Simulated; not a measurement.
# Geometry relaxation of KBr (part 1 of 2)

KBr (4 atoms in the cell), computed with DFT, LDA, plane waves, PAW, no spin polarisation.

The structure was built on a prototype by a generator. The geometry comes from this level: PBE.

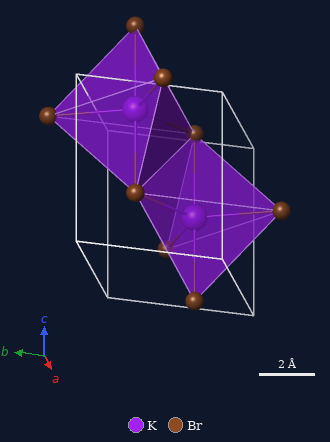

Figure 1. The input geometry (polyhedral view of the cell of the calculation, seen at an oblique angle; polyhedra are completed across the faces of the cell). An atom can appear more than once, as a periodic image.

The input
```yaml
crystal:
  lattice:
    - [5.6730877003, 0.0, 0.0]
    - [-2.8365438502, 4.9130380664, 0.0]
    - [0.0, 0.0, 6.6424534339]
  atoms:
    - { symbol: K, position: [0.3333333333, 0.6666666667, -0.0624975142] }
    - { symbol: K, position: [0.6666666667, 0.3333333333, 0.4375024858] }
    - { symbol: Br, position: [0.3333333333, 0.6666666667, 0.4374975142] }
    - { symbol: Br, position: [0.6666666667, 0.3333333333, 0.9374975142] }
kpoints:
  mp_grid: { grid: [6, 6, 4] }
hamiltonian:
  xc: lda
scf:
  occupations: { method: fermi_dirac, width: 0.02 }
relax:
  f_tol: 0.005
  cell: {}
output:
  write_density: true
  write_potential: true
  elf: true
  volumetric_format: npy
```

Command:
```bash
dft run input.yaml --threads 2 --pin off --max-ram 2211MiB --backend cpu --events-out ev --progress --plain --runs-dir out
```

Output
```
Warning: the atoms were moved onto the symmetric positions of the space group found under crystal.symmetry.tolerance 1.0e-5 (fractional; no operation is sought that the atoms, as they stand in a round, miss by more than twice it, and no atom is moved by as much as it), and the run uses the moved positions. Before a round's move an operation carried an atom to 3.30e-5 Å from where it should land, the largest such distance. Atom 0 (counting from 0) moved farthest, by 1.65e-5 Å; the longest move in fractions of the cell, of whichever atom, is 0.24 of the tolerance, in 1 round. To run the atoms as typed, lower crystal.symmetry.tolerance until the operations that they miss are no longer found, or set crystal.symmetry.detect: false (a key that needs symmetry detection or time reversal refuses this as the deck is read). The positions used, in the order of the run's atom list: position: [0.3333333333333333, 0.6666666666666666, -0.06249999999999995]; position: [0.6666666666666666, 0.3333333333333333, 0.4375]; position: [0.3333333333333333, 0.6666666666666666, 0.4375]; position: [0.6666666666666666, 0.3333333333333333, 0.9375]; The lattice was moved too: crystal.lattice keeps the space group found at crystal.symmetry.tolerance 1.0e-5 only nearly: the operation that it misses by the most changes a squared length by the fraction 2.54e-11. The run uses the lattice that is a stretch of the typed one, with no rotation, onto the one that keeps every operation to a double's rounding (on a very oblique basis the stretch itself rounds by more); the deck's lattice vector that moved farthest moved by 3.81e-11 Å. To run the lattice as typed, set crystal.symmetry.detect: false, as for the atoms. crystal.lattice made exact, in Å and degrees: [[5.673087700324919, 2.886729239607208e-11, 0.0], [-2.8365438501874594, 4.9130380663639865, 0.0], [0.0, 0.0, 6.6424534339]]. Pasted over the deck's crystal.lattice, beside positions in fractional coordinates, it runs the same cell (given as lengths and angles, that cell in the form's own orientation, a rigid turn of the misfit's size from the one run here, for which a checkpoint.post_process_only pass over this run's state can be refused: where this run relaxes nothing, give such a pass this deck's own crystal.lattice, as typed; behind a relaxation, as crystal.lattice, the state's own cell, identity.cell in its checkpoint.json), and a matrix so pasted ends this notice, except on a very skew basis of the lattice, where the rounding of the pasted numbers themselves can read as a misfit: the cell is then moved again, and that move is told again. The lattice as run is in this notice's lattice.as_run_ang field (Run.prep()["deck_notices"] in Python, the deck_notice line of an events file, deck_notices of dft run --dry-run=json, or deck_notices in record.json in the deck's checkpoint.write directory).
Engine: dft, aarch64-unknown-linux-gnu
Pseudopotentials: kind: paw
Pseudopotential: K, paw, valence charge 9, recommended cutoff 420 eV (normal), K.paw
Pseudopotential: Br, paw, valence charge 7, recommended cutoff 420 eV (normal), Br.paw
Functional definition: SPW92
  exchange = slater_x
  correlation = pw_c
Crystal: 4 atoms, lattice volume = 185.139 Å³
Basis set: ecut = 420 eV, 3623 PW (Γ)
Bands: 20, of which v1, the nominal top of the filled ones, is band 16 counted from 1 (15 counted from 0)
Symmetry: 24 space group operations
Space group: P63/mmc (ITA 194), of the structure as read, at distance tolerance 5.7e-5 Å
k-points: 21 of 144
Non-local potential: K, projectors of the file, l = 0: 3, l = 1: 2, l = 2: 2
Non-local potential: Br, projectors of the file, l = 0: 2, l = 1: 2, l = 2: 2
PAW form: soft (Blöchl's): semilocal exchange-correlation on the pseudo side does not see the compensation charge
PAW frozen core: K, regenerated for the run's functional, and the local potential with it (the file was generated under x = pbe(κ = 0.804, μ = 0.2195149727645171), c = pbe(β = 0.06672455060314922))
PAW frozen core: Br, regenerated for the run's functional, and the local potential with it (the file was generated under x = pbe(κ = 0.804, μ = 0.2195149727645171), c = pbe(β = 0.06672455060314922))
PAW one-centre angular grid: K, 110 points (default); XC on 64 Gauss nodes
PAW one-centre angular grid: Br, 110 points (default); XC on 64 Gauss nodes
Initial density: superposition of atomic densities (neutral atoms: chi_scale 0, normalization atom), corrected by the library's trained network
Initial wavefunctions: pseudopotential atomic-orbital guess
Functional: x = slater, c = lda
SCF iter   1: F=—  HF=-8386.829980 eV  |F-HF|=—  |Δ(HF+E_count)|=         —  Δρ=3.91e-3  dr2=1.46e-2  ethr=1.77e-3  ⟨swp⟩=7.9  Hψ=2487  notcnv=0
preconditioner: auto → Resta (q_TF=auto, 2.036 Å⁻¹)  ε∞=2.2  [insulator: Δε(μ)=3.793 eV  Ē_g=13.184 eV  σ=0.020 eV  W_gap=1.00  n_scr=22 (ndim 8)  ℏωp=14.4 eV  f_vac=0.246  D(μ)=0.00/eV (n_scr^D=0)  ε∞_Penn≈2.2]
SCF iter   2: F=—  HF=-8386.827506 eV  |F-HF|=—  |Δ(HF+E_count)|=   2.47e-3  Δρ=2.07e-3  dr2=4.34e-3  ethr=4.57e-5  ⟨swp⟩=2.4  Hψ=770  notcnv=0
SCF iter   3: F=—  HF=-8386.826453 eV  |F-HF|=—  |Δ(HF+E_count)|=   1.05e-3  Δρ=1.64e-4  dr2=4.67e-5  ethr=1.36e-5  ⟨swp⟩=2.1  Hψ=550  notcnv=0
SCF iter   4: F=—  HF=-8386.826488 eV  |F-HF|=—  |Δ(HF+E_count)|=   3.47e-5  Δρ=5.64e-5  dr2=4.25e-6  ethr=1.46e-7  ⟨swp⟩=2.1  Hψ=716  notcnv=0
SCF iter   5: F=—  HF=-8386.826492 eV  |F-HF|=—  |Δ(HF+E_count)|=   3.65e-6  Δρ=1.21e-5  dr2=3.41e-7  ethr=1.33e-8  ⟨swp⟩=2.0  Hψ=545  notcnv=0
SCF iter   6: F=-8386.826492 eV  HF=-8386.826492 eV  |F-HF|=2.47e-8  |Δ(HF+E_count)|=   4.31e-7  Δρ=1.94e-6  dr2=1.31e-8  ethr=3.13e-10  ⟨swp⟩=8.6  Hψ=2653  notcnv=0
SCF 1 converged in 6 iterations: F = -8386.826492 eV  dr2 = 1.31e-8
  greatest PAW one-centre occupation: 0.985 electrons in one spin orbital (limit 2), on the K atom at site 1 (counted from 0), in its partial waves of l = 0
relax step   1: F+E_penalty+E_count = -8386.82649203 eV  Δ(F+E_penalty+E_count) = +0.000e0 eV  max|allowed force component| = 2.313e-17 eV/Å  Δτ_max = 0.0000 Å  P = -1.503 GPa  Ω = 185.139 Å³  (6 SCF iters, dr2 threshold 1.00e-7 eV, accepted)
Crystal: 4 atoms, lattice volume = 174.146 Å³
Basis set: ecut = 420 eV, 3405 PW (Γ)
Initial density: handed on by an earlier stage of this run
Initial wavefunctions: those handed on with the density
iter 1 solved again at ethr=1.85e-5 eV; its pass at ethr=3.10e-3 eV (dr2=5.92e-3 eV) is discarded
SCF iter   1: F=—  HF=-8386.916625 eV  |F-HF|=—  |Δ(HF+E_count)|=         —  Δρ=1.15e-3  dr2=6.35e-3  ethr=1.85e-5  ⟨swp⟩=2.2  Hψ=3007  notcnv=0
preconditioner: auto → Resta (q_TF=auto, 2.057 Å⁻¹)  ε∞=2.3  [insulator: Δε(μ)=3.857 eV  Ē_g=13.304 eV  σ=0.020 eV  W_gap=1.00  n_scr=22 (ndim 8)  ℏωp=14.9 eV  f_vac=0.220  D(μ)=0.00/eV (n_scr^D=0)  ε∞_Penn≈2.3]
SCF iter   2: F=—  HF=-8386.914516 eV  |F-HF|=—  |Δ(HF+E_count)|=   2.11e-3  Δρ=5.41e-4  dr2=1.48e-3  ethr=1.85e-5  ⟨swp⟩=2.7  Hψ=798  notcnv=0
SCF iter   3: F=—  HF=-8386.914154 eV  |F-HF|=—  |Δ(HF+E_count)|=   3.63e-4  Δρ=1.77e-4  dr2=1.58e-4  ethr=4.61e-6  ⟨swp⟩=2.7  Hψ=703  notcnv=0
SCF iter   4: F=—  HF=-8386.914225 eV  |F-HF|=—  |Δ(HF+E_count)|=   7.12e-5  Δρ=3.60e-5  dr2=6.57e-6  ethr=4.93e-7  ⟨swp⟩=2.8  Hψ=661  notcnv=0
SCF iter   5: F=—  HF=-8386.914231 eV  |F-HF|=—  |Δ(HF+E_count)|=   6.45e-6  Δρ=1.49e-5  dr2=5.56e-7  ethr=2.05e-8  ⟨swp⟩=2.0  Hψ=546  notcnv=0
SCF iter   6: F=-8386.914232 eV  HF=-8386.914232 eV  |F-HF|=2.23e-8  |Δ(HF+E_count)|=   5.84e-7  Δρ=2.41e-6  dr2=1.11e-8  ethr=1.25e-9  ⟨swp⟩=9.0  Hψ=2907  notcnv=0
SCF 2 converged in 6 iterations: F = -8386.914232 eV  dr2 = 1.11e-8
relax step   2: F+E_penalty+E_count = -8386.91423203 eV  Δ(F+E_penalty+E_count) = -8.774e-2 eV  max|allowed force component| = 4.973e-17 eV/Å  Δτ_max = 0.0000 Å  P = -0.979 GPa  Ω = 174.146 Å³  energy of the carried Pulay correction = +7.772e-4 eV  (6 SCF iters, dr2 threshold 4.00e-7 eV, accepted)
Crystal: 4 atoms, lattice volume = 156.806 Å³
Basis set: ecut = 420 eV, 3027 PW (Γ)
iter 1 solved again at ethr=4.68e-5 eV; its pass at ethr=3.10e-3 eV (dr2=1.50e-2 eV) is discarded
SCF iter   1: F=—  HF=-8386.959251 eV  |F-HF|=—  |Δ(HF+E_count)|=         —  Δρ=1.98e-3  dr2=1.58e-2  ethr=4.68e-5  ⟨swp⟩=2.8  Hψ=3086  notcnv=0
preconditioner: auto → Resta (q_TF=auto, 2.093 Å⁻¹)  ε∞=2.4  [insulator: Δε(μ)=3.972 eV  Ē_g=13.449 eV  σ=0.020 eV  W_gap=1.00  n_scr=22 (ndim 8)  ℏωp=15.7 eV  f_vac=0.193  D(μ)=0.00/eV (n_scr^D=0)  ε∞_Penn≈2.4]
SCF iter   2: F=—  HF=-8386.953944 eV  |F-HF|=—  |Δ(HF+E_count)|=   5.31e-3  Δρ=9.50e-4  dr2=3.97e-3  ethr=4.68e-5  ⟨swp⟩=2.9  Hψ=767  notcnv=0
SCF iter   3: F=—  HF=-8386.952872 eV  |F-HF|=—  |Δ(HF+E_count)|=   1.07e-3  Δρ=2.83e-4  dr2=3.68e-4  ethr=1.24e-5  ⟨swp⟩=2.2  Hψ=738  notcnv=0
SCF iter   4: F=—  HF=-8386.953001 eV  |F-HF|=—  |Δ(HF+E_count)|=   1.29e-4  Δρ=6.08e-5  dr2=1.66e-5  ethr=1.15e-6  ⟨swp⟩=2.6  Hψ=674  notcnv=0
SCF iter   5: F=—  HF=-8386.953016 eV  |F-HF|=—  |Δ(HF+E_count)|=   1.47e-5  Δρ=2.47e-5  dr2=1.29e-6  ethr=5.19e-8  ⟨swp⟩=2.0  Hψ=556  notcnv=0
SCF iter   6: F=-8386.953017 eV  HF=-8386.953017 eV  |F-HF|=4.49e-8  |Δ(HF+E_count)|=   1.16e-6  Δρ=4.02e-6  dr2=2.62e-8  ethr=1.25e-9  ⟨swp⟩=9.1  Hψ=3013  notcnv=0
SCF 3 converged in 6 iterations: F = -8386.953017 eV  dr2 = 2.62e-8
relax step   3: F+E_penalty+E_count = -8386.95301675 eV  Δ(F+E_penalty+E_count) = -3.878e-2 eV  max|allowed force component| = 4.510e-17 eV/Å  Δτ_max = 0.0000 Å  P = +0.442 GPa  Ω = 156.806 Å³  energy of the carried Pulay correction = +2.105e-3 eV  (6 SCF iters, dr2 threshold 4.00e-7 eV, accepted)
Crystal: 4 atoms, lattice volume = 161.112 Å³
Basis set: ecut = 420 eV, 3099 PW (Γ)
iter 1 solved again at ethr=2.64e-6 eV; its pass at ethr=3.10e-3 eV (dr2=8.46e-4 eV) is discarded
SCF iter   1: F=—  HF=-8386.958948 eV  |F-HF|=—  |Δ(HF+E_count)|=         —  Δρ=5.16e-4  dr2=1.09e-3  ethr=2.64e-6  ⟨swp⟩=3.1  Hψ=2967  notcnv=0
preconditioner: auto → Resta (q_TF=auto, 2.084 Å⁻¹)  ε∞=2.3  [insulator: Δε(μ)=4.008 eV  Ē_g=13.383 eV  σ=0.020 eV  W_gap=1.00  n_scr=22 (ndim 8)  ℏωp=15.5 eV  f_vac=0.212  D(μ)=0.00/eV (n_scr^D=0)  ε∞_Penn≈2.3]
SCF iter   2: F=—  HF=-8386.958614 eV  |F-HF|=—  |Δ(HF+E_count)|=   3.34e-4  Δρ=2.50e-4  dr2=2.86e-4  ethr=2.64e-6  ⟨swp⟩=3.0  Hψ=874  notcnv=0
SCF iter   3: F=—  HF=-8386.958581 eV  |F-HF|=—  |Δ(HF+E_count)|=   3.24e-5  Δρ=7.10e-5  dr2=2.54e-5  ethr=8.93e-7  ⟨swp⟩=2.3  Hψ=729  notcnv=0
SCF iter   4: F=—  HF=-8386.958591 eV  |F-HF|=—  |Δ(HF+E_count)|=   1.00e-5  Δρ=1.58e-5  dr2=1.21e-6  ethr=7.94e-8  ⟨swp⟩=2.7  Hψ=659  notcnv=0
SCF iter   5: F=-8386.958593 eV  HF=-8386.958593 eV  |F-HF|=5.90e-8  |Δ(HF+E_count)|=   1.20e-6  Δρ=6.83e-6  dr2=1.01e-7  ethr=1.25e-9  ⟨swp⟩=9.3  Hψ=3047  notcnv=0
SCF 4 converged in 5 iterations: F = -8386.958593 eV  dr2 = 1.01e-7
relax step   4: F+E_penalty+E_count = -8386.95859275 eV  Δ(F+E_penalty+E_count) = -5.576e-3 eV  max|allowed force component| = 6.361e-17 eV/Å  Δτ_max = 0.0000 Å  P = -0.003 GPa  Ω = 161.112 Å³  energy of the carried Pulay correction = +1.763e-3 eV  (5 SCF iters, dr2 threshold 4.00e-7 eV, accepted)
Initial wavefunctions: pseudopotential atomic-orbital guess (no wavefunctions were taken with the density)
iter 1 solved again at ethr=1.35e-7 eV; its pass at ethr=3.10e-3 eV (dr2=4.31e-5 eV) is discarded
SCF iter   1: F=—  HF=-8386.956837 eV  |F-HF|=—  |Δ(HF+E_count)|=         —  Δρ=9.60e-5  dr2=2.09e-6  ethr=1.35e-7  ⟨swp⟩=3.8  Hψ=3899  notcnv=0
preconditioner: auto → Resta (q_TF=auto, 2.084 Å⁻¹)  ε∞=2.3  [insulator: Δε(μ)=3.994 eV  Ē_g=13.389 eV  σ=0.020 eV  W_gap=1.00  n_scr=22 (ndim 8)  ℏωp=15.5 eV  f_vac=0.209  D(μ)=0.00/eV (n_scr^D=0)  ε∞_Penn≈2.3]
SCF iter   2: F=—  HF=-8386.956905 eV  |F-HF|=—  |Δ(HF+E_count)|=   6.79e-5  Δρ=5.00e-5  dr2=5.44e-7  ethr=6.52e-9  ⟨swp⟩=1.5  Hψ=532  notcnv=0
SCF iter   3: F=—  HF=-8386.956905 eV  |F-HF|=—  |Δ(HF+E_count)|=   3.71e-7  Δρ=1.59e-6  dr2=4.41e-9  ethr=1.70e-9  ⟨swp⟩=2.0  Hψ=652  notcnv=0
SCF iter   4: F=—  HF=-8386.956905 eV  |F-HF|=—  |Δ(HF+E_count)|=   2.97e-9  Δρ=5.03e-7  dr2=8.00e-10  ethr=1.38e-11  ⟨swp⟩=2.7  Hψ=700  notcnv=0
SCF iter   5: F=-8386.956905 eV  HF=-8386.956905 eV  |F-HF|=3.27e-11  |Δ(HF+E_count)|=   1.43e-9  Δρ=9.31e-8  dr2=2.66e-11  ethr=1.00e-12  ⟨swp⟩=5.0  Hψ=2318  notcnv=0
SCF 5 converged in 5 iterations: F = -8386.956905 eV  dr2 = 2.66e-11
relax step   5: F+E_penalty+E_count = -8386.95690517 eV  Δ(F+E_penalty+E_count) = +1.688e-3 eV  max|allowed force component| = 6.708e-17 eV/Å  Δτ_max = 0.0000 Å  P = -0.005 GPa  Ω = 161.112 Å³  stress off target by 1.05e-2 GPa  SCF on the basis re-selected at this cell (its energy is not comparable with the rows above)  (5 SCF iters)
```

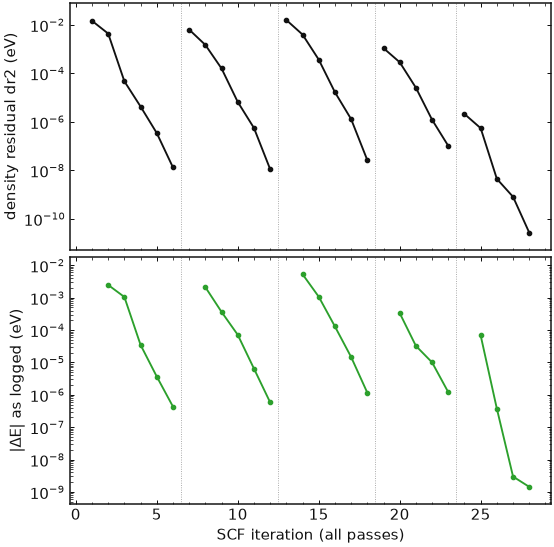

Figure 2. Convergence of the self-consistent field: density residual dr2 and size of the energy change against the SCF iteration. The dotted lines part the SCF passes of the relaxation: geometry steps, rejected trials and re-solves on a re-selected basis. The 5 passes take 5 to 6 iterations each, 28 in all.

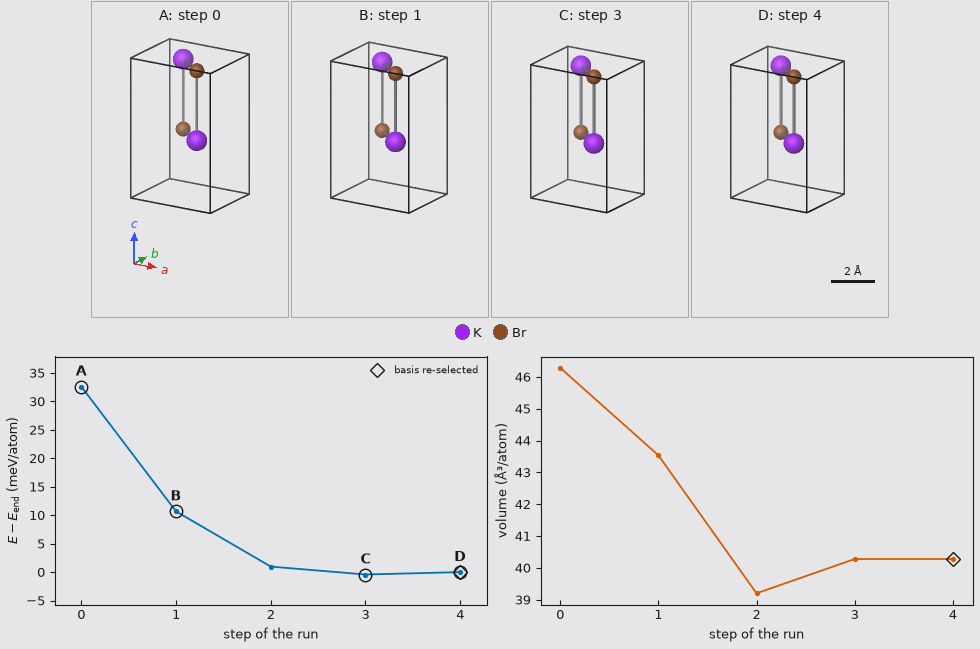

Figure 3. Frames of the relaxation (ball-and-stick view of the cell of the calculation, seen slightly off an axis) above the curves, on which the letters mark them (the first geometry is step 0 here and step 1 in the log).

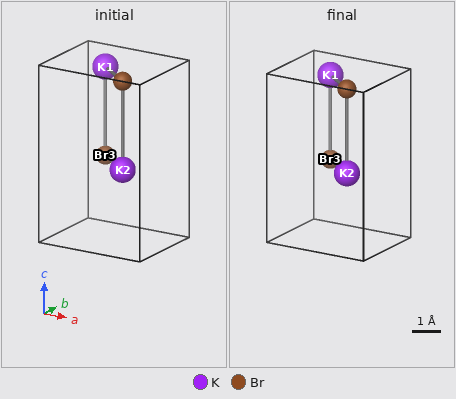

Figure 4. Before (left) and after (right) the relaxation, at one scale (ball-and-stick view of the cell of the calculation, seen slightly off an axis). Over 3 geometry steps the energy falls by 33.0 meV per atom. All forces vanish by symmetry, so only the cell relaxes. Pressure: −1.50 GPa at the start and 0.00 GPa at the end. The atoms keep their places relative to the cell (all moves are under 0.005 Å). Cell: a = b 5.673 → 5.424 Å (−4.4 %), c 6.642 → 6.323 Å (−4.8 %). Volume −13.0 %. Distances before and after: K1–Br3 3.321 → 3.162 Å, K1–Br4 3.275 → 3.132 Å. The space group stays P6_3/mmc (No. 194). A last SCF at the same geometry on a re-selected plane-wave basis shifts the energy by +0.4 meV per atom. (Atoms are counted from 1 in the order of the input.)

Timing: the LDA relaxation behind this (4 atoms in its input) took 9.5 s of wall time on 2 threads of Arm Neoverse V1, with a peak memory of 0.41 GiB. The host was shared with other jobs. The program was a development build.
